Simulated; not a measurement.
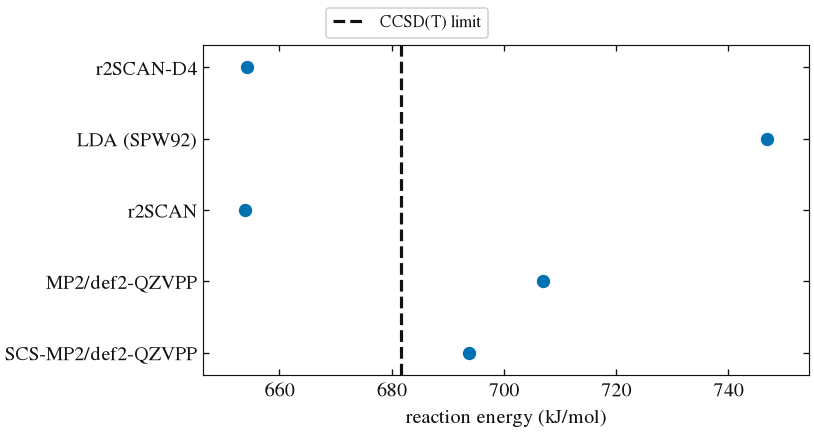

Electronic reaction energy of CH₅FOSi (CO[SiH2]F) → F ([F]) [doublet] + CH₅OSi (CO[SiH2]) [doublet] (SMILES in brackets) at several levels (functionals in def2-TZVPP unless a basis is named), isolated molecules at PBE0-D4 triple-zeta geometries, minima by their frequencies, no zero-point or thermal terms. The line is frozen-core CCSD(T) at the basis limit (MP2 extrapolated from triple and quadruple zeta, plus CCSD(T) less MP2 in a smaller set). No dispersion term is added to r2SCAN. The distance of MP2/def2-QZVPP and SCS-MP2/def2-QZVPP to the limit includes basis error. The limit lies 20.8 kJ/mol from CCSD(T)/def2-TZVPP, so the line itself is uncertain by a part of that.

**Which level comes closest to the line (CCSD(T) limit), and which misses most?**

Closest SCS-MP2/def2-QZVPP (693.8 kJ/mol), against 681.7 kJ/mol; farthest LDA (SPW92) (746.9 kJ/mol).

**What range do the values span, the line included?**

From 653.8 kJ/mol (r2SCAN) to 746.9 kJ/mol (LDA (SPW92)).

Known limits of this run: one conformer of each flexible molecule.
